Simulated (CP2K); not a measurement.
# NEXAFS of 4-hydroxypyridine from linear-response TDDFT

Wanted: line positions and strengths at the N K edge of 4-hydroxypyridine.

Method: linear-response TDDFT with core-valence separation, all-electron GAPW, in CP2K 2026.2.

**1. Starting point**

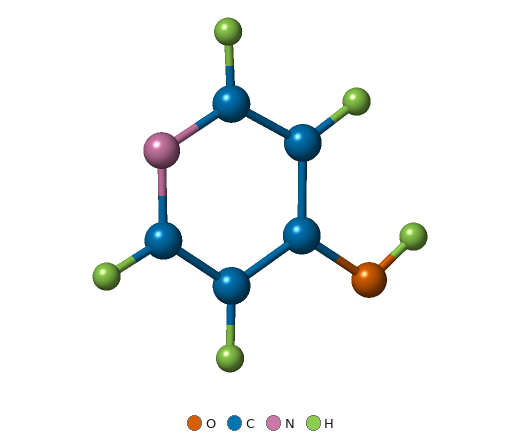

The cell as given, tilted (oxygen orange, carbon blue, nitrogen pink, hydrogen green).

Bond lengths: O1–C2 1.364 Å, C2–C3 1.385 Å, C3–C4 1.383 Å, C4–N5 1.352 Å, N5–C6 1.351 Å, C2–C7 1.387 Å, C6–C7 1.385 Å, O1–H8 0.971 Å, C3–H9 1.083 Å, C4–H10 1.086 Å, C6–H11 1.086 Å, C7–H12 1.082 Å. Angles: O1–C2–C3 117.8°, O1–C2–C7 121.6°, C3–C2–C7 120.6°, C2–O1–H8 109.0°, C2–C3–C4 117.6°, C2–C3–H9 121.2°, C4–C3–H9 121.1°, C3–C4–N5 123.7°, C3–C4–H10 121.0°, N5–C4–H10 115.3°, C4–N5–C6 116.7°, N5–C6–C7 123.9°, N5–C6–H11 115.1°, C7–C6–H11 121.0°.

**2. Geometry**

The start structure is a rough guess, built from the bonding pattern.

The input, run.inp:

```
&GLOBAL
  PROJECT mol
  RUN_TYPE GEO_OPT
  PRINT_LEVEL LOW
  PREFERRED_DIAG_LIBRARY SCALAPACK
&END GLOBAL
&MOTION
  &GEO_OPT
    OPTIMIZER BFGS
    MAX_ITER 60
    MAX_FORCE 6.0E-4
    MAX_DR 6.0E-3
    RMS_DR 3.0E-3
  &END GEO_OPT
&END MOTION
&FORCE_EVAL
  &DFT
    BASIS_SET_FILE_NAME BASIS_MOLOPT_UZH
    POTENTIAL_FILE_NAME POTENTIAL_UZH
    CHARGE 0
    &MGRID
      CUTOFF 320
      REL_CUTOFF 40
    &END MGRID
    &SCF
      EPS_SCF 1.0E-6
      MAX_SCF 60
    &END SCF
    &XC
      &XC_FUNCTIONAL PBE
      &END XC_FUNCTIONAL
    &END XC
  &END DFT
  &SUBSYS
    &CELL
      ABC 13 13 13
      PERIODIC XYZ
    &END CELL
    &TOPOLOGY
      &CENTER_COORDINATES
      &END CENTER_COORDINATES
    &END TOPOLOGY
    &COORD
      O     2.140000   -0.727500   -0.246100
      C     0.848900   -0.311900   -0.103800
      C    -0.156800   -1.239200   -0.323000
      C    -1.464700   -0.813800   -0.177700
      N    -1.810600    0.447500    0.163900
      C    -0.800000    1.320700    0.368700
      C     0.540300    0.993400    0.248500
      H     2.733800    0.019500   -0.064000
      H     0.072200   -2.261400   -0.598500
      H    -2.295300   -1.495400   -0.336500
      H    -1.108600    2.325900    0.641800
      H     1.300900    1.742200    0.426800
    &END COORD
    &KIND O
      BASIS_SET TZV2P-MOLOPT-PBE-GTH-q6
      POTENTIAL GTH-PBE-q6
    &END KIND
    &KIND C
      BASIS_SET TZV2P-MOLOPT-PBE-GTH-q4
      POTENTIAL GTH-PBE-q4
    &END KIND
    &KIND N
      BASIS_SET TZV2P-MOLOPT-PBE-GTH-q5
      POTENTIAL GTH-PBE-q5
    &END KIND
    &KIND H
      BASIS_SET TZV2P-MOLOPT-PBE-GTH-q1
      POTENTIAL GTH-PBE-q1
    &END KIND
  &END SUBSYS
&END FORCE_EVAL
```

On the command line:

```console
OMP_NUM_THREADS=2 cp2k.psmp -i run.inp -o run.out
```

Numbers of over 12 decimals in the logs are rounded to 6 here.

What it wrote:

```text
 [... set-up and first SCF ...]
    19 DIIS/Diag.  0.99E-06    1.4     0.00000092       -57.3671234333 -4.76E-13
  *** SCF run converged in    19 steps ***
  Electronic density on regular grids:        -36.0000000054       -0.0000000054
  Core density on regular grids:               35.9999999977       -0.0000000023
  Total charge density on r-space grids:       -0.0000000077
  Total charge density g-space grids:          -0.0000000077
  Overlap energy of the core charge distribution:               2.76103e-06
[...]
Total charge density on r-space grids:        0.0000000562
  Total charge density g-space grids:           0.0000000562
  Overlap energy of the core charge distribution:               2.2319e-06
  Self energy of the core charge distribution:               -140.079278
  Core Hamiltonian energy:                                     42.434945
  Hartree energy:                                              56.764847
  Exchange-correlation energy:                                -16.489427
  Total energy:                                               -57.368911
 ENERGY| Total FORCE_EVAL ( QS ) energy [hartree]            -57.368911
```

Wall time 5 min (2 threads of Arm Neoverse V1, shared host); peak memory 1.2 GiB.

The optimisation converged. Bond lengths (Å): O1–C2 1.371, C2–C3 1.400, C2–C7 1.400, C3–C4 1.394, C4–N5 1.348, N5–C6 1.344, C6–C7 1.397, O–H 0.974, C–H 1.089 to 1.093.

**3. N K edge, PBEh(45%), aug-cc-pVDZ**

One atom of each bonding pattern is excited: N5 (bonded to 2 C).

The input, run.inp:

```
&GLOBAL
  PROJECT mol
  RUN_TYPE ENERGY
  PRINT_LEVEL LOW
  PREFERRED_DIAG_LIBRARY SCALAPACK
&END GLOBAL
&FORCE_EVAL
  &DFT
    BASIS_SET_FILE_NAME EMSL_BASIS_SETS
    POTENTIAL_FILE_NAME POTENTIAL
    AUTO_BASIS RI_XAS MEDIUM
    CHARGE 0
    &MGRID
      CUTOFF 300
      REL_CUTOFF 50
      NGRIDS 5
    &END MGRID
    &QS
      METHOD GAPW
    &END QS
    &POISSON
      PERIODIC NONE
      PSOLVER WAVELET
    &END POISSON
    &SCF
      SCF_GUESS ATOMIC
      EPS_SCF 1.0E-07
      MAX_SCF 60
    &END SCF
    &XC
      &XC_FUNCTIONAL
        &HYB_GGA_XC_PBEH
          _BETA 0.45
        &END HYB_GGA_XC_PBEH
      &END XC_FUNCTIONAL
      &HF
        FRACTION 0.45
        &MEMORY
          MAX_MEMORY 4800
        &END MEMORY
      &END HF
    &END XC
    &XAS_TDP
      &DONOR_STATES
        DEFINE_EXCITED BY_INDEX
        ATOM_LIST 5
        STATE_TYPES 1s
        N_SEARCH 7
        LOCALIZE
      &END DONOR_STATES
      TAMM_DANCOFF T
      N_EXCITED 30
      GRID N 150 200
      &KERNEL
        RI_REGION 3
        &XC_FUNCTIONAL
          &HYB_GGA_XC_PBEH
            _BETA 0.45
          &END HYB_GGA_XC_PBEH
        &END XC_FUNCTIONAL
        &EXACT_EXCHANGE
          FRACTION 0.45
        &END EXACT_EXCHANGE
      &END KERNEL
    &END XAS_TDP
    &LOCALIZE
    &END LOCALIZE
  &END DFT
  &SUBSYS
    &CELL
      ABC 14 14 14
      PERIODIC NONE
    &END CELL
    &TOPOLOGY
      &CENTER_COORDINATES
      &END CENTER_COORDINATES
    &END TOPOLOGY
    &COORD
      O     2.150396   -0.778088   -0.263041
      C     0.864627   -0.327578   -0.112054
      C    -0.180636   -1.233168   -0.326998
      C    -1.487812   -0.776728   -0.164968
      N    -1.822420    0.481263    0.184078
      C    -0.800259    1.331250    0.378559
      C     0.547403    0.987982    0.246377
      H     2.762478   -0.041394   -0.084400
      H     0.032655   -2.262794   -0.610110
      H    -2.322475   -1.464024   -0.325207
      H    -1.072105    2.352386    0.658147
      H     1.328149    1.730893    0.419616
    &END COORD
    &KIND O
      BASIS_SET aug-cc-pVDZ
      POTENTIAL ALL
    &END KIND
    &KIND C
      BASIS_SET aug-cc-pVDZ
      POTENTIAL ALL
    &END KIND
    &KIND N
      BASIS_SET aug-cc-pVDZ
      POTENTIAL ALL
    &END KIND
    &KIND H
      BASIS_SET aug-cc-pVDZ
      POTENTIAL ALL
    &END KIND
  &END SUBSYS
&END FORCE_EVAL
```

What it wrote:

```text
[banner, memory and clock lines left out]
 [... set-up lines ...]
 [... banner ...]
 TOTAL NUMBERS AND MAXIMUM NUMBERS
  Total number of            - Atomic kinds:                                   4
                             - Atoms:                                         12
                             - Shell sets:                                    81
                             - Shells:                                        88
                             - Primitive Cartesian functions:                154
                             - Cartesian basis functions:                    220
                             - Spherical basis functions:                    206
  Maximum angular momentum of the orbital basis functions:                     2
 SCF PARAMETERS         Density guess:                                    ATOMIC
                        max_scf:                                              60
                        max_scf_history:                                       0
                        max_diis:                                              4
                        eps_scf:                                        1.00E-07
                        eps_scf_history:                                0.00E+00
                        eps_diis:                                       1.00E-01
                        eps_eigval:                                     1.00E-05
                        level_shift [a.u.]:                             0.000000
                        Mixing method:                           DIRECT_P_MIXING
                        No outer SCF
 Extrapolation method: initial_guess
 Number of electrons:                                                         50
 Number of occupied orbitals:                                                 25
 Number of molecular orbitals:                                                25
 Number of orbital functions:                                                206
 Number of independent orbital functions:                                    206
 SCF WAVEFUNCTION OPTIMIZATION
  Step     Update method      Time    Convergence         Total energy    Change
     1 P_Mix/Diag. 0.40E+00   22.1     1.61188721      -325.3246011392 -3.25E+02
     2 P_Mix/Diag. 0.40E+00    4.2     0.95169146      -324.2255904913  1.10E+00
     3 P_Mix/Diag. 0.40E+00    4.1     0.58358645      -323.7216773735  5.04E-01
     4 P_Mix/Diag. 0.40E+00    4.1     0.35667674      -323.4789229944  2.43E-01
     5 P_Mix/Diag. 0.40E+00    4.1     0.21757392      -323.3554696430  1.23E-01
     6 P_Mix/Diag. 0.40E+00    4.0     0.13235793      -323.2896454120  6.58E-02
     7 P_Mix/Diag. 0.40E+00    4.1     0.08031283      -323.2532232309  3.64E-02
     8 DIIS/Diag.  0.17E-02    4.1     0.06650990      -323.2325196225  2.07E-02
     9 DIIS/Diag.  0.16E-03    4.1     0.00023361      -323.2032126844  2.93E-02
    10 DIIS/Diag.  0.97E-04    4.2     0.00059900      -323.2032127763 -9.19E-08
    11 DIIS/Diag.  0.10E-03    4.1     0.00019858      -323.2032128093 -3.31E-08
    12 DIIS/Diag.  0.93E-05    4.2     0.00004544      -323.2032128219 -1.26E-08
    13 DIIS/Diag.  0.79E-05    4.1     0.00000546      -323.2032128222 -2.87E-10
    14 DIIS/Diag.  0.42E-05    4.1     0.00000222      -323.2032128223 -6.22E-11
    15 DIIS/Diag.  0.14E-05    4.1     0.00000170      -323.2032128223 -1.69E-11
    16 DIIS/Diag.  0.41E-06    4.2     0.00000057      -323.2032128223 -2.79E-12
    17 DIIS/Diag.  0.48E-06    4.1     0.00000017      -323.2032128223 -2.27E-13
    18 DIIS/Diag.  0.14E-06    4.1     0.00000009      -323.2032128223  1.14E-13
  *** SCF run converged in    18 steps ***
  Electronic density on regular grids:        -36.9606037271       13.0393962729
  Core density on regular grids:               50.0000000000       -0.0000000000
  Hard and soft densities (Lebedev):         -263.3052161670     -250.2658193237
  Total Rho_soft + Rho1_hard - Rho1_soft      -50.0000005704
  Total charge density (r-space):              -0.0000005704
  Total Rho_soft + Rho0_soft (g-space):        -0.0000006489
  Overlap energy of the core charge distribution:               8.7887e-06
  Self energy of the core charge distribution:               -273.325800
  Core Hamiltonian energy:                                    -48.255098
  Hartree energy:                                              99.968433
  Exchange-correlation energy:                                -10.101326
  Hartree-Fock Exchange energy:                               -19.118966
  GAPW| Exc from hard and soft atomic rho1:                   -14.886273
  GAPW| local Eh = 1 center integrals:                        -57.484191
  Total energy:                                              -323.203213
  !===========================================================================!
  !                              XAS TDP                                      !
  !    Starting TDDFPT driven X-rays absorption spectroscopy calculations     !
  !===========================================================================!
  # Create and initialize the XAS_TDP environment
 LOCALIZE| The spread relative to a set of orbitals is computed
 LOCALIZE| Orbitals to be localized: Those with index between          1 and        7
 LOCALIZE| Spread defined by the Berry phase operator
 LOCALIZE| Optimal unitary transformation generated by Jacobi algorithm
  XAS_TDP| Reference calculation: Restricted Closed-Shell Kohn-Sham
  XAS_TDP| Tamm-Dancoff Approximation (TDA): On
  XAS_TDP| Transition Dipole Representation: VELOCITY
  XAS_TDP| EPS_PGF_XAS: 1.0E-05 (= EPS_PGF_ORB)
  XAS_TDP| EPS_FILTER: 1.0E-10
  XAS_TDP| Radial Grid(s) Info: Kind,  na,  nr
                                   N, 150, 200
  XAS_TDP| RI Region's Radius:  3.00 Ang
  XAS_TDP| XC Kernel Functional(s) used for the kernel:
 [... set-up lines ...]
  XAS_TDP| Exact Exchange Kernel: Yes
  EXACT_EXCHANGE| Scale: 0.450
  EXACT_EXCHANGE| Potential : Coulomb
  EXACT_EXCHANGE| EPS_SCREENING: 1.0E-08
  XAS_TDP| Overlap matrix occupation:  1.00
  # Localizing core orbitals for better identification
    Spread Functional     sum_in -w_i ln(|z_in|^2)    sum_in w_i(1-|z_in|^2)
                          sum_in w_i(1-|z_in|^2)/n
    Initial Spread (Berry) :                 0.6221524622        0.6216127153
                                             0.0888018165
    Localization by iterative Jacobi rotation
    Localization  for spin   1 converged in      2 iterations
    Spread Functional     sum_in -w_i ln(|z_in|^2)    sum_in w_i(1-|z_in|^2)
                          sum_in w_i(1-|z_in|^2)/n
    Total Spread (Berry) :                   0.6165826335        0.6160533143
                                             0.0880076163
  # Diagonalize localized MOs wrt the KS matrix in the subspace of each excited
    atom for better donor state identification.
  # Assign the relevant subset of the    7  lowest energy MOs to excited atoms
                    Associated    Associated        Distance to   MO spread (Ang^2)
  Spin  MO index    atom index     atom kind    MO center (Ang)   -w_i ln(|z_ij|^2)
     1         2             5             N          1.842E-04           1.985E-02
  # Integrating the xc kernel on the atomic grids ...
      Excited atom, natoms in RI_REGION:
                 5                    8
  # Computing the RI 3-center Coulomb integrals ...
  # Computing the RI 3-center Exchange integrals for batch    1(/   1) of 1 atoms of kind: N
  # Start of calculations for donor state of type 1s for atom   5 of kind N
    The following localized MO(s) have been associated with the donor state(s)
    based on the overlap with the components of a minimal STO basis:
                                             Spin   MO index     overlap(sum)
                                                1          2          0.99216
    The next best overlap for spin 1 is 0.00000 for MO with index    1
    Mulliken population analysis retricted to the associated MO(s) yields:
                                                  Spin  MO index     charge
                                                     1         2      0.992
    Calculations done:
    First singlet XAS excitation energy (eV):                395.094433
  !===========================================================================!
  !     End of TDDFPT driven X-rays absorption spectroscopy calculations      !
  !===========================================================================!
 ENERGY| Total FORCE_EVAL ( QS ) energy [hartree]           -323.203213
```

Run time: 100 s. Hardware: 2 threads; peak memory 2.4 GiB.

206 basis functions. The leading line of an atom is its first one with 35 % of the strongest within 2.5 eV of its lowest line over the strength cut. The first lines with a strength over 0.0015, states within 0.01 eV together:

| atom | energy (eV) | states | strength, one atom |
| --- | --- | --- | --- |
| N5 (bonded to 2 C) | 395.09 | 1 | 0.0505 |
|  | 401.07 | 1 | 0.0044 |
|  | 401.49 | 1 | 0.0037 |
|  | 402.23 | 1 | 0.0016 |
|  | 402.27 | 1 | 0.0037 |
|  | 402.46 | 1 | 0.0086 |
|  | 402.69 | 1 | 0.0046 |

On this uncorrected scale the thresholds (GW2X ionisation energy less its shift, from the run below) lie at N5 400.4 eV; lines above them are discretised continuum.

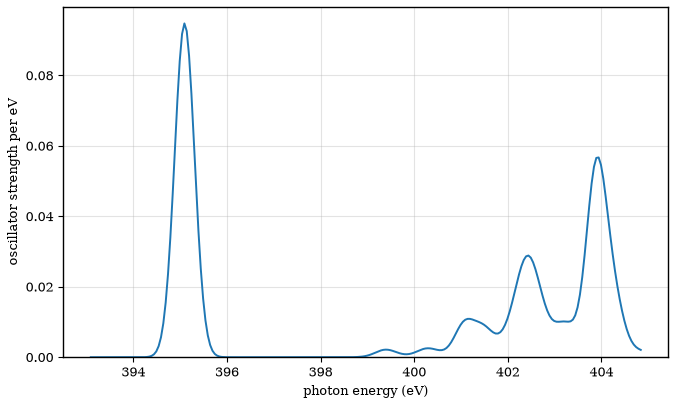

The N K spectrum of all atoms, Gaussian full width 0.5 eV.

**4. GW2X correction, N K edge**

Changed: GW2X switched on. The orbitals of the earlier run with this functional and basis are copied in, so most of the SCF is skipped.

run.inp, as its differences from that of step 3:

```diff
@@ -25,3 +25,3 @@
     &SCF
-      SCF_GUESS ATOMIC
+      SCF_GUESS RESTART
       EPS_SCF 1.0E-07
@@ -64,2 +64,4 @@
       &END KERNEL
+      &GW2X
+      &END GW2X
     &END XAS_TDP
```

What it wrote:

```text
 [... SCF ...]
 Total energy:                                              -323.203213
 [...]
  # Start of calculations for donor state of type 1s for atom   5 of kind N
    The following localized MO(s) have been associated with the donor state(s)
    based on the overlap with the components of a minimal STO basis:
                                             Spin   MO index     overlap(sum)
                                                1          2          0.99216
    The next best overlap for spin 1 is 0.00000 for MO with index    1
    Mulliken population analysis retricted to the associated MO(s) yields:
                                                  Spin  MO index     charge
                                                     1         2      0.992
    - GW2X correction for donor MO with spin  1 and MO index    2:
                             iteration                convergence (eV)
                                     1                       13.838869
                                     2                        4.068673
                                     3                        0.115218
                                     4                        0.000075
      Final GW2X shift for this donor MO (eV):   4.764199
    Calculations done:
    First singlet XAS excitation energy (eV):                399.858634
    Ionization potentials for XPS (GW2X):                    405.203142
  !===========================================================================!
  !     End of TDDFPT driven X-rays absorption spectroscopy calculations      !
  !===========================================================================!
 ENERGY| Total FORCE_EVAL ( QS ) energy [hartree]           -321.583239
```

Wall time 32 s (2 threads); peak memory 2.5 GiB.

The closing ENERGY line (-321.583 Ha) differs from the SCF total energy (-323.203 Ha); it is printed after the GW2X step and isn't used here.

Against PBEh(45%) in aug-cc-pVDZ, the leading line moves by +4.77 eV, to 399.86 eV.

| atom | GW2X shift (eV) | core ionisation energy (eV) | leading line (eV) | term value (eV) |
| --- | --- | --- | --- | --- |
| N5 | 4.76 | 405.20 | 399.86 | 5.34 |

**5. Another functional, N K edge**

Changed: functional from PBEh(45%) to PBE0.

run.inp, as its differences from that of step 3:

```diff
@@ -32,3 +32,2 @@
         &HYB_GGA_XC_PBEH
-          _BETA 0.45
         &END HYB_GGA_XC_PBEH
@@ -36,3 +35,3 @@
       &HF
-        FRACTION 0.45
+        FRACTION 0.25
         &MEMORY
@@ -57,3 +56,2 @@
           &HYB_GGA_XC_PBEH
-            _BETA 0.45
           &END HYB_GGA_XC_PBEH
@@ -61,3 +59,3 @@
         &EXACT_EXCHANGE
-          FRACTION 0.45
+          FRACTION 0.25
         &END EXACT_EXCHANGE
```

What it wrote:

```text
 [... SCF ...]
 Total energy:                                              -323.185513
 [...]
  # Start of calculations for donor state of type 1s for atom   5 of kind N
    The following localized MO(s) have been associated with the donor state(s)
    based on the overlap with the components of a minimal STO basis:
                                             Spin   MO index     overlap(sum)
                                                1          2          0.99043
    The next best overlap for spin 1 is 0.00000 for MO with index    1
    Mulliken population analysis retricted to the associated MO(s) yields:
                                                  Spin  MO index     charge
                                                     1         2      0.990
    Calculations done:
    First singlet XAS excitation energy (eV):                388.444617
  !===========================================================================!
  !     End of TDDFPT driven X-rays absorption spectroscopy calculations      !
  !===========================================================================!
 ENERGY| Total FORCE_EVAL ( QS ) energy [hartree]           -323.185513
```

The job ended after 96 s (2 threads; peak memory 2.5 GiB; 2.8 min of CPU time).

Against PBEh(45%) in aug-cc-pVDZ, the leading line moves by -6.65 eV, to 388.44 eV; the strength of N5's goes from 0.0505 to 0.0387. The next line of N5 over the strength cut lies 4.35 eV higher, against 5.98.

(Continued in part 2 of 2.)

[Banner, clock and machine lines of the logs are left out without a mark of their own.]

[Logs are printed without paths, hosts, clocks, repeated set-up lines and the standing remarks that a program may print on its own settings, such as how far it seeks lower states.]

[Hosts, paths, dates, database ids (printed as entryN), source tags and the programs' standing remarks are cut or masked in the printed files.]
